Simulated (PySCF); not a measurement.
# Cl2FSb (SMILES [F][Sb]([Cl])[Cl]): levels of theory compared

Wanted: a comparison of 3 runs (HF/def2-SVP, BP86/def2-TZVP, M06-2X/def2-TZVP) of Cl2FSb. Input form: a Python script.

The results are computed with PySCF 2.14.0.

## (1) The molecule

Cl2FSb has 4 atoms, charge 0, and is taken as a singlet. SMILES: `[F][Sb]([Cl])[Cl]`. Geometry: relaxed at PBE0-D4/def2-TZVP.

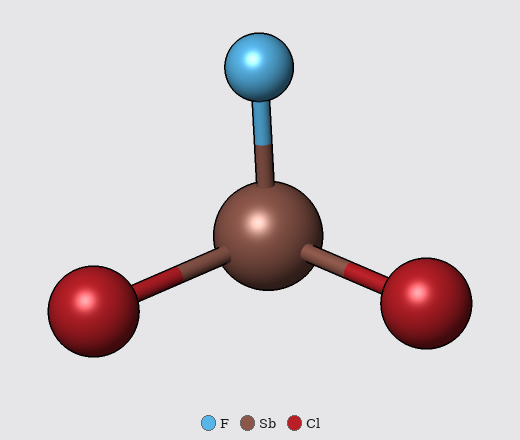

The structure, seen from a chosen angle (fluorine blue, antimony brown, chlorine red).

## (2) Energy and forces at HF/def2-SVP (core potential) (run 1)

The input, job.py:

```python
import pyscf.grad
from pyscf import gto

mol = gto.Mole()
mol.atom = '''
F     -2.158256    -1.126277     2.117816
Sb     0.230925     1.251377     0.889872
Cl     3.425129    -1.678077     0.146454
Cl    -1.392917     1.439026    -3.192314
'''
mol.max_memory = 1860
mol.charge = 0
mol.unit = 'bohr'
mol.verbose = 4
mol.basis = 'def2-svp'
mol.ecp = {'Sb': 'def2-svp'}
mol.build()

mf = mol.RHF()
mf.conv_tol = 1e-10
mf.kernel()
if not mf.converged:
    mf = mf.newton().run(mf.mo_coeff, mf.mo_occ)

e_tot = mf.e_tot
print('Final energy', e_tot)
grad = mf.Gradients().kernel()
mf.analyze()
```

Started as:

```bash
OMP_NUM_THREADS=1 python job.py
```

The log of the run:

```text
PySCF version 2.14.0

[... 81 lines left out ...]
MO #1   energy= -104.801905525886  occ= 2
[... 14 lines left out ...]
MO #16  energy= -1.7487476041521   occ= 2
[... 14 lines left out ...]
MO #31  energy= -0.473848032693439 occ= 2
[... 14 lines left out ...]
MO #46  energy= 0.771732298496858  occ= 0
[... 14 lines left out ...]
MO #61  energy= 1.23985935393395   occ= 0
[... 14 lines left out ...]
MO #76  energy= 54.8816462264343   occ= 0
[... 83 lines left out ...]
Dipole moment(X, Y, Z, Debye):  1.01728,  3.10523,  1.43039
```

Wall time 5.7 s (1 thread of Intel Xeon at 2.70GHz, shared host); peak memory 0.15 GiB.

## (3) Energy and gradient at BP86/def2-TZVP (core potential) (run 2)

The input, input.xyz:

```xyz
4

F     -1.142100    -0.596000     1.120700
Sb     0.122200     0.662200     0.470900
Cl     1.812500    -0.888000     0.077500
Cl    -0.737100     0.761500    -1.689300
```

The input, input.py:

```python
import pyscf.grad
from pyscf import gto, dft

mol = gto.M(
    atom='input.xyz',
    max_memory=1860,
    basis='def2-tzvp',
    spin=0,
    ecp={'Sb': 'def2-svp'},
    verbose=4,
)

mf = dft.RKS(mol, xc='bp86')
mf.grids.level = 5
mf.conv_tol = 1e-10
mf.kernel()
if not mf.converged:
    mf = mf.newton().run(mf.mo_coeff, mf.mo_occ)

e_tot = mf.e_tot
print(f'total energy: {e_tot:.8f} hartree')
grad = mf.Gradients().kernel()
dip = mf.dip_moment()
pop, q = mf.mulliken_pop()
```

Started as:

```bash
OMP_NUM_THREADS=1 python input.py
```

The log of the run:

```text
PySCF version 2.14.0

[... 83 lines left out ...]
converged SCF energy = -1260.9073394164
total energy: -1260.90733942 hartree
[... 11 lines left out ...]
Dipole moment(X, Y, Z, Debye):  0.76715,  2.48279,  1.21059
[... 160 lines left out ...]
charge of    3Cl =     -0.28865
```

Run time: 91 s. Hardware: 1 thread of Intel Xeon at 2.70GHz, shared host; peak memory 1.8 GiB.

## (4) Energy and forces at M06-2X/def2-TZVP (core potential) (run 3)

The input, mol.xyz:

```xyz
4
Cl2FSb
F     -1.142100    -0.596000     1.120700
Sb     0.122200     0.662200     0.470900
Cl     1.812500    -0.888000     0.077500
Cl    -0.737100     0.761500    -1.689300
```

The input, run.py:

```python
# [F][Sb]([Cl])[Cl]
from pyscf import gto, dft

system = gto.Mole()
system.atom = 'mol.xyz'
system.spin = 0
system.ecp = {'Sb': 'def2-svp'}
system.verbose = 4
system.max_memory = 1860
system.basis = 'def2-tzvp'
system.build()

myscf = dft.RKS(system, xc='m06-2x')
myscf.conv_tol = 1e-10
myscf.grids.level = 5
myscf.kernel()
if not myscf.converged:
    myscf = myscf.newton().run(myscf.mo_coeff, myscf.mo_occ)

e_tot = myscf.e_tot
print('Final energy', e_tot)
grad = myscf.nuc_grad_method().kernel()
myscf.analyze()
```

Started as:

```bash
OMP_NUM_THREADS=1 python run.py
```

The log of the run:

```text
PySCF version 2.14.0

[... 114 lines left out ...]
MO #16  energy= -1.5439530930566   occ= 2
[... 27 lines left out ...]
MO #44  energy= 0.249819027095329  occ= 0
[... 27 lines left out ...]
MO #72  energy= 0.927631207952282  occ= 0
[... 27 lines left out ...]
MO #100 energy= 2.11071249912511   occ= 0
[... 27 lines left out ...]
MO #128 energy= 3.85807389553428   occ= 0
[... 28 lines left out ...]
WARN: Weak orthogonality for localized orbitals 2.3419839921520928e-09
[... 163 lines left out ...]
Dipole moment(X, Y, Z, Debye):  0.87488,  2.71689,  1.27317
```

Run time: 1.9 min. Hardware: 1 thread of Intel Xeon at 2.70GHz, shared host; peak memory 1.9 GiB.

## (5) All runs side by side

| run | level | integration grid | energy (Eh) | dipole moment (D) | HOMO energy (eV) | LUMO energy (eV) | wall time |
| --- | --- | --- | --- | --- | --- | --- | --- |
| 1 | HF/def2-SVP (core potential) | – | -1257.414735 | 3.57 | -11.28 | 1.40 | 5.7 s |
| 2 | BP86/def2-TZVP (core potential) | 5 | -1260.907339 | 2.87 | -7.76 | -2.78 | 91 s |
| 3 | M06-2X/def2-TZVP (core potential) | 5 | -1260.547408 | 3.13 | -10.01 | -1.03 | 1.9 min |

## (6) Outcome

| quantity | value |
| --- | --- |
| run 3: total energy | -1260.54741 Eh |
| run 3: dipole moment | 3.13 D |
| run 3: HOMO energy | -10.01 eV |
| run 3: LUMO energy | -1.03 eV |
| run 3: HOMO–LUMO gap | 8.97 eV |
| run 3: largest force on an atom | 0.178 eV/Å |

In words: The dipole moment runs from 2.87 D (BP86/def2-TZVP) to 3.57 D (HF/def2-SVP). Basis or surroundings differ between these two runs. The HOMO–LUMO gap runs from 4.98 eV (BP86/def2-TZVP) to 12.68 eV (HF/def2-SVP). Totals of different functionals can't be ranked against each other. All runs together took 3.5 min, the longest 1.9 min.
